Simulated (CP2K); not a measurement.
**CH3NOS (SMILES NC(=O)S): PM3**

Aim: the vertical ionisation energy of CH3NOS at PM3, from 2 runs. 

The calculation is run with CP2K 2026.2.

## Step 1: The molecule

The species is CH3NOS (7 atoms), meant as a singlet with charge 0. As SMILES, `NC(=O)S`. Geometry: relaxed at GFN2-xTB. This is one conformer, not always the lowest.

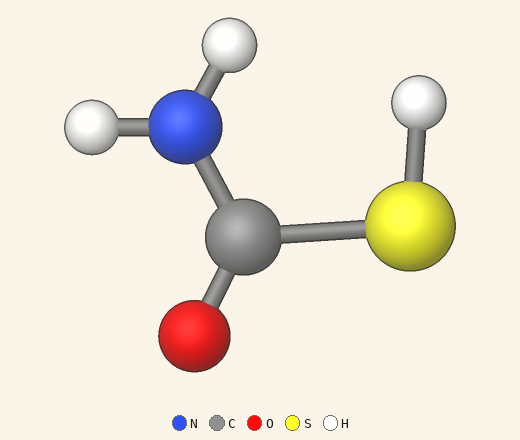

The structure, seen from a chosen angle (nitrogen blue, carbon grey, oxygen red, sulfur yellow, hydrogen white).

## Step 2: A single-point energy at PM3

molecule.inp

```
&GLOBAL
 PROJECT molecule
 RUN_TYPE ENERGY
 PRINT_LEVEL MEDIUM
&END GLOBAL

&FORCE_EVAL
 METHOD QS
 &DFT
  &QS
   METHOD PM3
   EPS_DEFAULT 1.0E-10
   &SE
    &COULOMB
     CUTOFF [angstrom] 50
     RC_RANGE [angstrom] 0
    &END COULOMB
    &EXCHANGE
     CUTOFF [angstrom] 50
     RC_RANGE [angstrom] 0
    &END EXCHANGE
   &END SE
  &END QS
  ! isolated system
  &POISSON
   PERIODIC NONE
   POISSON_SOLVER ANALYTIC
  &END POISSON
  ! self-consistent field
  &SCF
   SCF_GUESS ATOMIC
   EPS_SCF 1.0E-07
   MAX_SCF 150
   ADDED_MOS 8
   &DIAGONALIZATION
    ALGORITHM STANDARD
   &END DIAGONALIZATION
   &MIXING
    METHOD DIRECT_P_MIXING
    ALPHA 0.4
   &END MIXING
  &END SCF
  ! extra output
  &PRINT
   &MOMENTS
    PERIODIC F
    REFERENCE COM
    MAX_MOMENT 1
   &END MOMENTS
   &MO ON
    ENERGIES T
    OCCUPATION_NUMBERS T
    NDIGITS 6
    &EACH
     QS_SCF 0
    &END EACH
    ADD_LAST NUMERIC
   &END MO
   &HIRSHFELD OFF
   &END HIRSHFELD
  &END PRINT
 &END DFT
 &SUBSYS
  &CELL
   ABC 9.8 10.8 10.9
   PERIODIC NONE
  &END CELL
  &COORD
   N     -0.046340     0.803100     0.360280
   C     -0.315910    -0.515310     0.380220
   O     -0.910220    -1.092530     1.240910
   S      0.306750    -1.418910    -1.053680
   H      0.451950     1.255770    -0.384170
   H     -0.369470     1.358890     1.135970
   H      0.883240    -0.391000    -1.679550
  &END COORD
  &TOPOLOGY
   &CENTER_COORDINATES
   &END CENTER_COORDINATES
  &END TOPOLOGY
 &END SUBSYS
&END FORCE_EVAL
```

Run with:

```
$ OMP_NUM_THREADS=1 cp2k.psmp -i molecule.inp -o molecule.out
```

Standard output:

```text
CP2K| version string:                                       CP2K version 2026.2
[...]
 GLOBAL| Method name                                                        CP2K
[...]
 GLOBAL| Run type                                                         ENERGY
[...]
 *** WARNING in qs_environment.F:2210 :: More added MOs requested than     ***
 *** available. The full set of unoccupied MOs will be used. Use           ***
 *** 'ADDED_MOS -1' to always use all available MOs and to get rid of this ***
[...]
                             - Atoms:                                          7
[...]
                             - Spherical basis functions:                     19
[...]
 Number of electrons:                                                         24
[...]
     1 P_Mix/Diag. 0.40E+00    0.0     0.73800766       -24.3377990465 -2.43E+01
[...]
    22 DIIS/Diag.  0.47E-07    0.0     0.00000005       -29.6360799536 -7.11E-14
  *** SCF run converged in    22 steps ***
  Core-core repulsion energy [eV]:                           1446.45214904463796
  Core Hamiltonian energy [eV]:                             -1278.10865984650309
  Two-electron integral energy [eV]:                        -1949.56447363936240
  Electronic energy [eV]:                                   -2252.89089666618429
  Total energy [eV]:                                         -806.43874762154633
  Atomic reference energy [eV]:                               805.41040399049859
  Heat of formation [kcal/mol]:                               -23.71416937027359
[...]
 SE_DIPOLE| Moment [Debye]         -1.54388892      -4.06715372       1.31036376
 SE_DIPOLE| Derivative [a.u.]       0.00000000       0.00000000       0.00000000
 ENERGY| Total FORCE_EVAL ( QS ) energy [hartree]            -29.636079953619976
[...]
```

Run time: 1.2 s. Hardware: 1 thread of Intel Xeon Platinum 8488C (Sapphire Rapids), shared host; peak memory 0.18 GiB.

## Step 3: The doublet cation at the same level

molecule.inp

```
&GLOBAL
  PROJECT molecule
  RUN_TYPE ENERGY
  PRINT_LEVEL MEDIUM
&END GLOBAL
&FORCE_EVAL
  METHOD Quickstep
  &DFT
    CHARGE 1
    MULTIPLICITY 2
    UNRESTRICTED_KOHN_SHAM T
    &QS
      METHOD PM3
      EPS_DEFAULT 1.0E-10
      &SE
        &COULOMB
          CUTOFF [angstrom] 50
          RC_RANGE [angstrom] 0
        &END COULOMB
        &EXCHANGE
          CUTOFF [angstrom] 50
          RC_RANGE [angstrom] 0
        &END EXCHANGE
      &END SE
    &END QS
    &POISSON
      PERIODIC NONE
      POISSON_SOLVER ANALYTIC
    &END POISSON
    &SCF
      SCF_GUESS ATOMIC
      EPS_SCF 1.0E-07
      MAX_SCF 100
      &DIAGONALIZATION
        ALGORITHM STANDARD
      &END DIAGONALIZATION
      &MIXING
        METHOD DIRECT_P_MIXING
        ALPHA 0.4
      &END MIXING
    &END SCF
    &PRINT
      &MOMENTS
        PERIODIC F
        REFERENCE COM
        MAX_MOMENT 1
      &END MOMENTS
      &MO ON
        ENERGIES T
        OCCUPATION_NUMBERS T
        NDIGITS 6
        &EACH
          QS_SCF 0
        &END EACH
        ADD_LAST NUMERIC
      &END MO
      &HIRSHFELD OFF
      &END HIRSHFELD
    &END PRINT
  &END DFT
  &SUBSYS
    &CELL
      ABC 9.8 10.8 10.9
      PERIODIC NONE
    &END CELL
    &COORD
      N     -0.046340     0.803100     0.360280
      C     -0.315910    -0.515310     0.380220
      O     -0.910220    -1.092530     1.240910
      S      0.306750    -1.418910    -1.053680
      H      0.451950     1.255770    -0.384170
      H     -0.369470     1.358890     1.135970
      H      0.883240    -0.391000    -1.679550
    &END COORD
    &TOPOLOGY
      &CENTER_COORDINATES
      &END CENTER_COORDINATES
    &END TOPOLOGY
  &END SUBSYS
&END FORCE_EVAL
```

Run with:

```
$ OMP_NUM_THREADS=1 cp2k.psmp -i molecule.inp > molecule.out 2>&1
```

Standard output:

```text
CP2K| version string:                                       CP2K version 2026.2
[...]
 GLOBAL| Method name                                                        CP2K
[...]
 GLOBAL| Run type                                                         ENERGY
[...]
                             - Atoms:                                          7
[...]
                             - Spherical basis functions:                     19
[...]
 Number of electrons:                                                         12
[...]
     1 P_Mix/Diag. 0.40E+00    0.0     0.38650782       -23.8413913589 -2.38E+01
[...]
    60 DIIS/Diag.  0.74E-07    0.0     0.00000010       -29.2858288320 -1.28E-13
  *** SCF run converged in    60 steps ***
  Core-core repulsion energy [eV]:                           1446.45214904463796
  Core Hamiltonian energy [eV]:                             -1230.84537783670157
  Two-electron integral energy [eV]:                        -2025.02940222691996
  Electronic energy [eV]:                                   -2243.36007895016155
  Total energy [eV]:                                         -796.90792990552359
  Atomic reference energy [eV]:                               805.41040399049859
  Heat of formation [kcal/mol]:                               196.07172586077371
[...]
 SE_DIPOLE| Moment [Debye]         -2.70117589      -2.73115279       3.84227058
 SE_DIPOLE| Derivative [a.u.]       0.00000000       0.00000000       0.00000000
 ENERGY| Total FORCE_EVAL ( QS ) energy [hartree]            -29.285828832020869
[...]
```

Wall time 1.1 s (1 thread of Intel Xeon Platinum 8488C (Sapphire Rapids), shared host); peak memory 0.18 GiB.

## Step 4: Summary of results

Level: PM3.

| quantity | value |
| --- | --- |
| singlet CH3NOS: total energy | -29.63608 Eh |
| singlet CH3NOS: dipole moment | 4.54 D |
| singlet CH3NOS: HOMO energy | -9.91 eV |
| singlet CH3NOS: LUMO energy | -0.50 eV |
| singlet CH3NOS: HOMO–LUMO gap | 9.41 eV |
| singlet CH3NOS: heat of formation | -23.7 kcal/mol |
| doublet cation: total energy | -29.28583 Eh |
| doublet cation: HOMO energy (highest over α and β) | -15.69 eV |
| doublet cation: heat of formation | 196.1 kcal/mol |
| vertical ionisation energy (to the doublet cation) | 9.531 eV |

In words: The vertical ionisation energy comes to 9.53 eV (920 kJ/mol).
